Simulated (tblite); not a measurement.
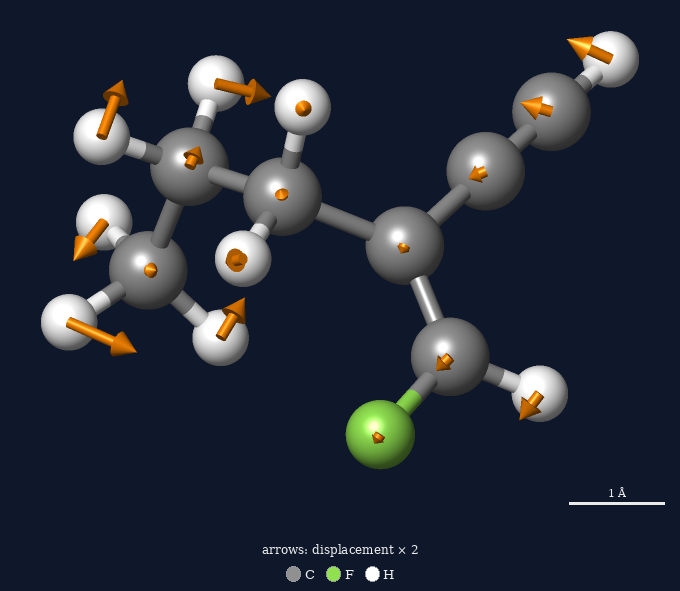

A relaxation of C7H9F. The starting structure is drawn; orange arrows show the displacements, 2 times their true length. The two geometries are superimposed by the best rigid fit.

A ball-and-stick model, seen from a free direction.

Level of theory: GFN2-xTB geometry optimisation, gas phase (tblite). 

**Atoms of which element are displaced furthest, and by how much?**

Hydrogen: up to 0.44 Å, against 0.18 Å for carbon.

**What did the optimiser do to the structure, and how much energy did it gain?**

The atom that moves furthest after the best rigid fit is an H atom (0.44 Å). Largest moves by element: H 0.44 Å, C 0.18 Å, F 0.06 Å. Among the contacts that change: C–C 1.485 → 1.531 Å, C–H 1.131 → 1.091 Å, C–C 1.451 → 1.415 Å, C–F 1.380 → 1.346 Å. Among the angles between lasting bonds that change: H–C–H 102.1° → 108.5°, C–C–C 118.3° → 111.9°, C–C–H 116.7° → 110.6°. Groups turn about C–C by about 25°. Over 71 geometry steps the energy falls by 43.5 kJ/mol.

Run time: the GFN2-xTB geometry optimisation behind this (17 atoms in its input) needed 0.42 s (wall time) on one thread of Arm Neoverse V1, with a peak memory of 0.18 GiB. The host was shared with other jobs, which can slow a run.
